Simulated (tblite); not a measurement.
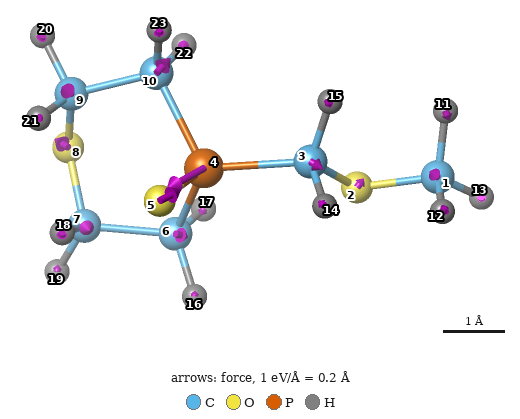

Starting geometry of C6H13O3P with the computed forces as purple arrows. Style: ball-and-stick. Shown at a tilt.

Level of theory: tblite, GFN2-xTB geometry optimisation, gas phase. 

**Is this structure relaxed? If not, where do the atoms go?**

It isn't relaxed: the largest force vector, on P4, is 4.93 eV/Å. The final displacements have little in common with the starting forces (cosine between the two patterns 0.12). After 133 geometry steps the energy has fallen by 0.983 eV. The largest move after the best rigid fit is that of H13, 1.21 Å. Largest moves by element: H 1.21 Å, O 0.61 Å, C 0.46 Å, P 0.39 Å. Among the contacts that change: P4–O5 1.531 → 1.469 Å, C3–P4 1.797 → 1.845 Å, C10–H22 1.124 → 1.089 Å, C1–H11 1.126 → 1.096 Å. Among the angles between lasting bonds that change: O5–P4–C10 105.3° → 114.9°, O5–P4–C6 105.6° → 115.1°, O8–C7–H19 114.5° → 105.4°. Groups turn about C3–P4 by about 40°.
